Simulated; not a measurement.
```xyz
6

C    -0.3882    0.8546    0.0614
Cl    0.7715   -1.6495   -0.7138
Si   -1.2849   -0.4543   -1.0176
Si   -0.0528   -0.5934    1.2749
H     0.5108    1.3022   -0.3944
H    -1.0604    1.6291    0.4692
```

Geometry: B3LYP-D3(BJ)/def2-SVP.

The calculation used isolated molecule in a Gaussian basis; Kohn-Sham density functional theory, functional PBE0.

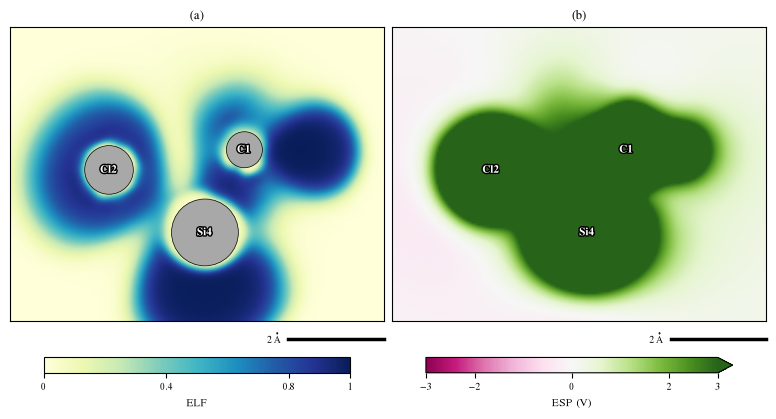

CH2ClSi2 (doublet). (a) ELF; (b) molecular electrostatic potential on the plane of atoms C1, Si4 and Cl2. Grey discs cover the atomic cores in the ELF map.

**Interpret the plot.**

Atoms in the plane: C, Cl and Si.
C–Si (1.92 Å): the ELF peaks at about 0.90 between the atoms: localised, covalent bonding.
Si–Cl (2.40 Å): the ELF peaks at about 0.85 in the valence shell of Cl, 0.8 Å from its nucleus, and is about 0.65 at the midpoint.
The ELF also peaks beside Si4 and Cl2, away from the bonds: non-bonding electrons, paired or unpaired.
Outside the dense part of the molecule the potential is most negative (−0.3 V) near Cl2.

Run time: the run behind this (6 atoms in its input) needed 20 s (wall time) on one thread of Arm Neoverse V1. Launch command: `dft run input.yaml --threads 1 --pin off --max-ram 2610MiB --events-out events.jsonl --progress --plain --runs-dir runs`. The host was shared with other jobs. The program was a development build.
